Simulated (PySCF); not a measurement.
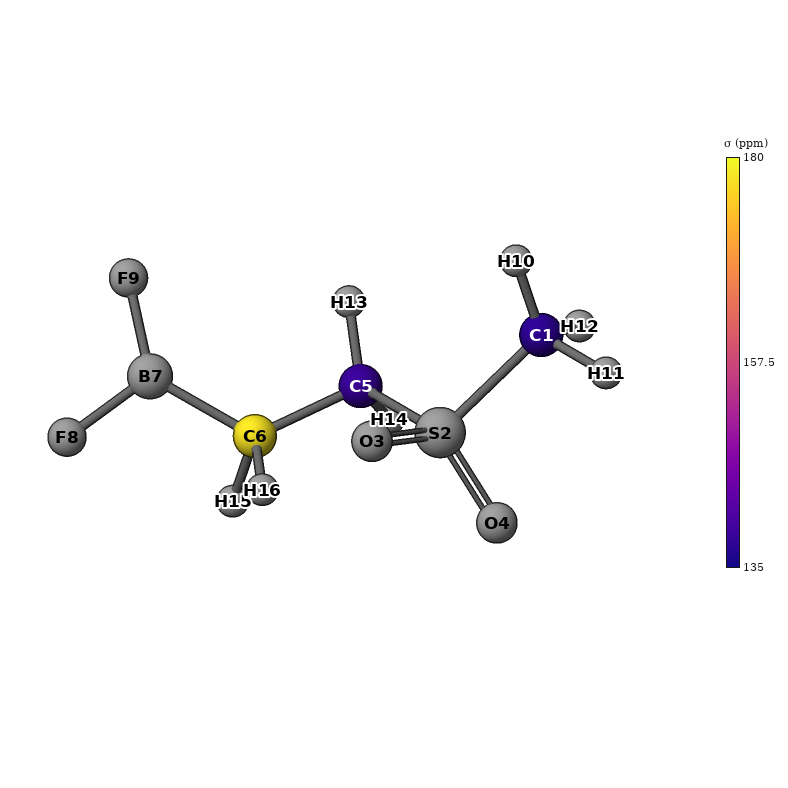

Atoms are coloured by their isotropic NMR shieldings (C only, the others grey). Geometry: a frame of a GFN2-xTB molecular-dynamics simulation, not a minimum. Method: GIAO PBE0/pcSseg-1 NMR shielding, non-relativistic, gas phase (PySCF 2.14.0).

List the isotropic NMR shieldings of the C atoms.

| atom | σ (ppm) |
| --- | --- |
| C1 | 137.7 |
| C5 | 139.0 |
| C6 | 177.8 |

Timing: the PBE0/pcSseg-1 NMR shielding run behind this (16 atoms in its input) took 24 s (wall time) on one thread of Arm Neoverse V2, with a peak memory of 0.94 GiB. The host was shared with other jobs, which can slow a run.
